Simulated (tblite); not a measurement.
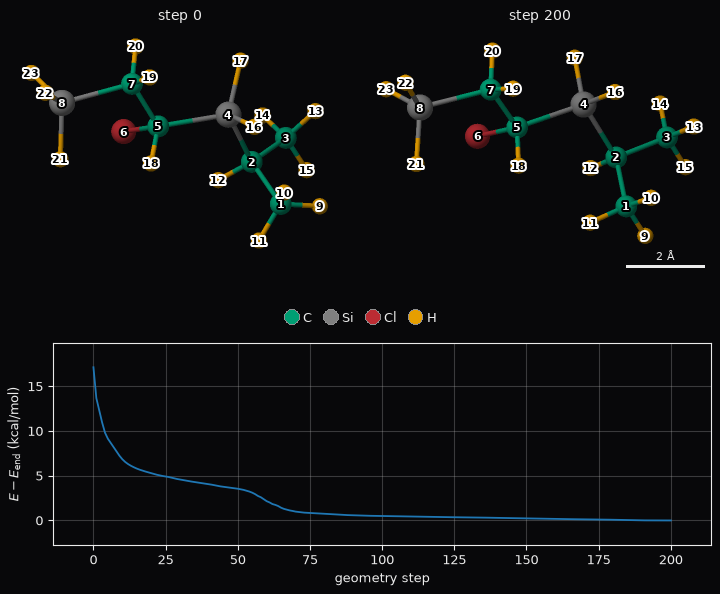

First and last geometry of a relaxation of C5H15ClSi2, with the history of the run. The picture is a ball-and-stick view, seen at a tilt.

The calculation used GFN2-xTB geometry optimisation, gas phase in tblite. 

Q: What do the curves and the structures tell?

A: It converged. The atom that moves furthest after the best rigid fit is H9 (1.20 Å). Largest moves by element: H 1.20 Å, C 0.61 Å, Si 0.52 Å, Cl 0.20 Å. Near-neighbour distances that change, for instance: Cl6–Si8 3.056 → 3.217 Å, Si4–C5 1.849 → 1.913 Å, C2–Si4 1.860 → 1.906 Å, C7–Si8 1.872 → 1.910 Å. Among the angles between lasting bonds that change: C5–C7–Si8 106.5° → 113.1°, C5–C7–H19 113.6° → 107.3°, Si4–C5–Cl6 112.5° → 106.4°. Among other motions, groups turn about C1–C2 by about 55°, C2–Si4 by about 45°, C7–Si8 by about 25°. The energy falls by 17.1 kcal/mol in 200 geometry steps. Cost: 3.6 s on 1 thread of Arm Neoverse N1 (shared host).

```csv
step,"E − E(0), kcal/mol"
0,0.00
1,-3.45
2,-4.81
3,-6.17
4,-7.32
5,-7.99
6,-8.47
7,-8.96
8,-9.43
9,-9.89
10,-10.29
20,-11.85
30,-12.56
40,-13.08
50,-13.59
60,-14.98
70,-16.14
80,-16.38
90,-16.56
100,-16.64
110,-16.70
120,-16.75
130,-16.79
140,-16.84
150,-16.91
160,-16.97
170,-17.00
180,-17.06
190,-17.12
200,-17.13
```
